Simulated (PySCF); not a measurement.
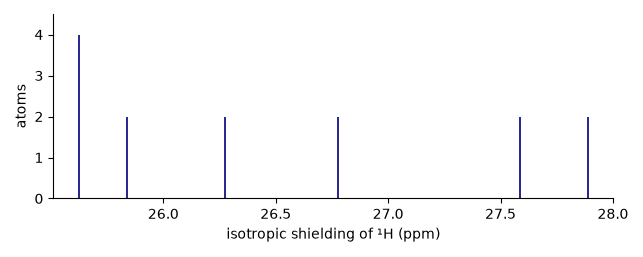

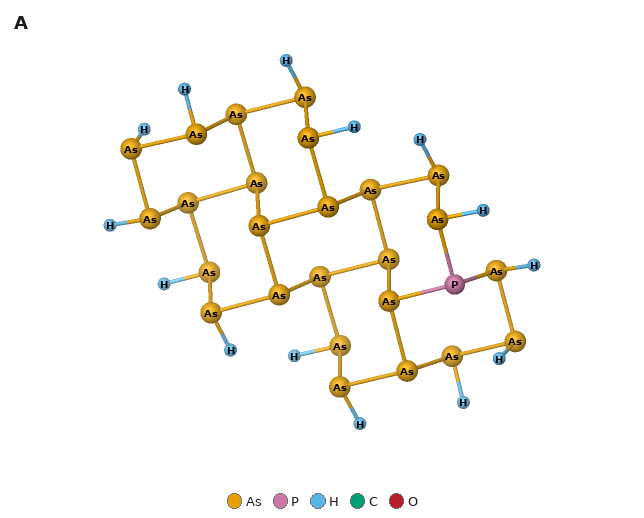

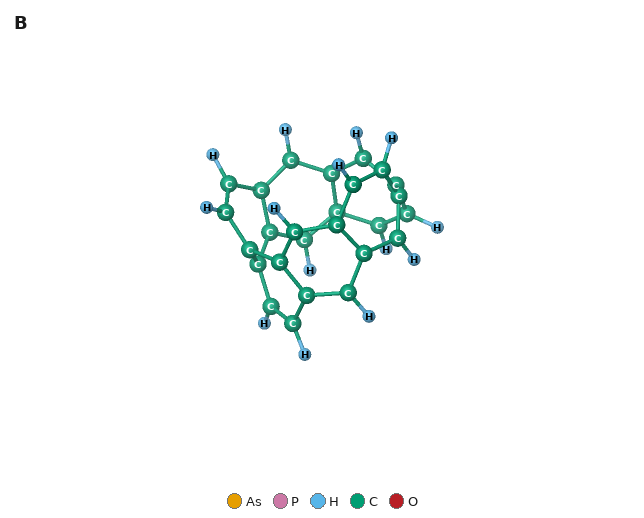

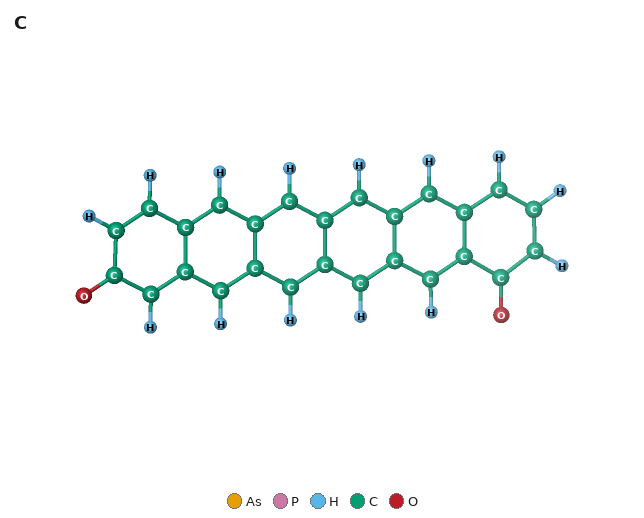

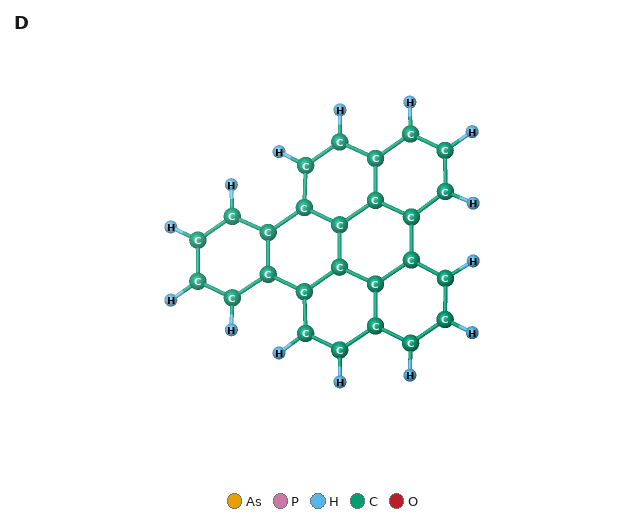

The sticks are computed shieldings of one of the molecules, for one fixed geometry (GFN2-xTB) without averaging over rotations. Low shielding means a high chemical shift. Method: GIAO KT3/pcSseg-1 NMR shielding, non-relativistic, gas phase (PySCF 2.14.0).

Which molecule gives this pattern?

B, `c1cc2cc3c4ccc5c6cc7ccc(cc7cc6ccc35)c1cc2c4`. Its 14 H atoms give lines at 25.62 (4 atoms), 25.84 (2 atoms), 26.27 (2 atoms), 26.78 (2 atoms), 27.58 (2 atoms), 27.89 (2 atoms) ppm.

The geometry is semi-empirical. Around As, P such bond lengths and angles can be off by a tenth of an ångström or more and by several degrees, and values that hang on the shape move with them.

Cost: 4 timed runs behind this (KT3/pcSseg-1 NMR shielding; inputs of 40 to 42 atoms) took 44 s to 2.2 min of wall time each, on 1 to 4 threads of various Arm Neoverse and Intel Xeon processors. The hosts were shared with other jobs.
